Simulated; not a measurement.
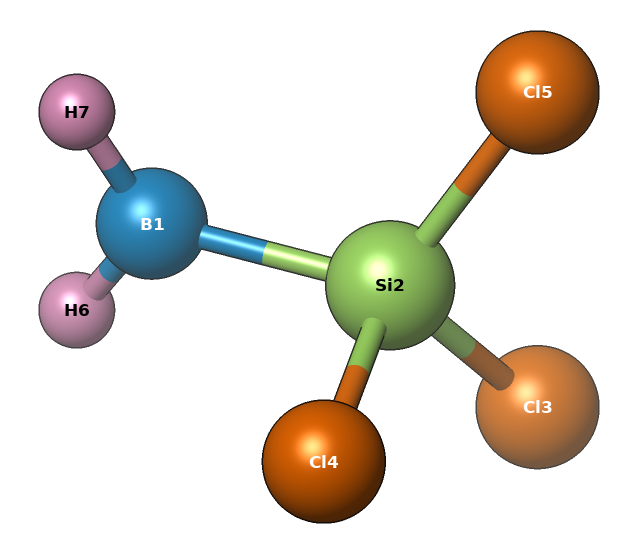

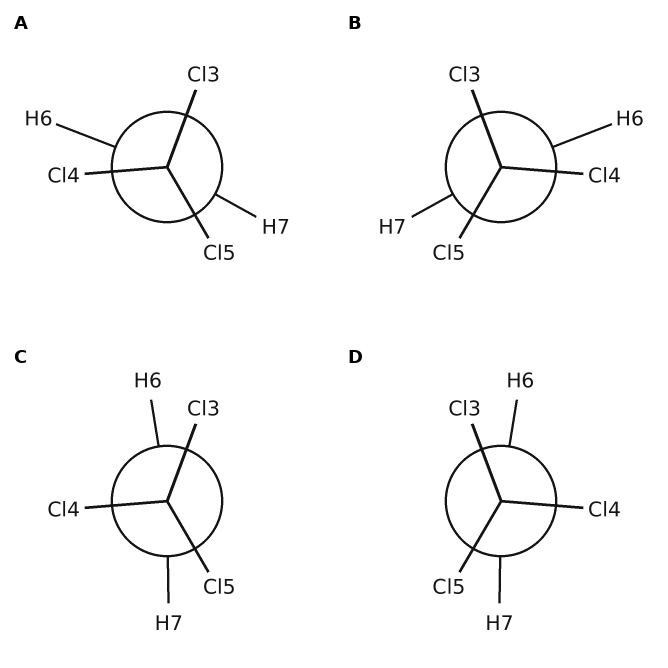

Distant atoms are faded towards the background colour. Bonds that would overlap in a projection are set slightly apart. The computed structure is the end point of a PBE-D4/def2-SVP optimisation. No frequency run is at hand to confirm it as a minimum.

**Which Newman projection shows the view along Si2–B1, with Si2 in front?**

D. The torsion angle Cl3–Si2–B1–H6 is 29°, synperiplanar.

Run time: a run of the calculation behind this (7 atoms in its input) took 9.5 s of wall time on 4 threads of Intel Xeon Platinum 8581C. The host was shared, and the program was a development build.
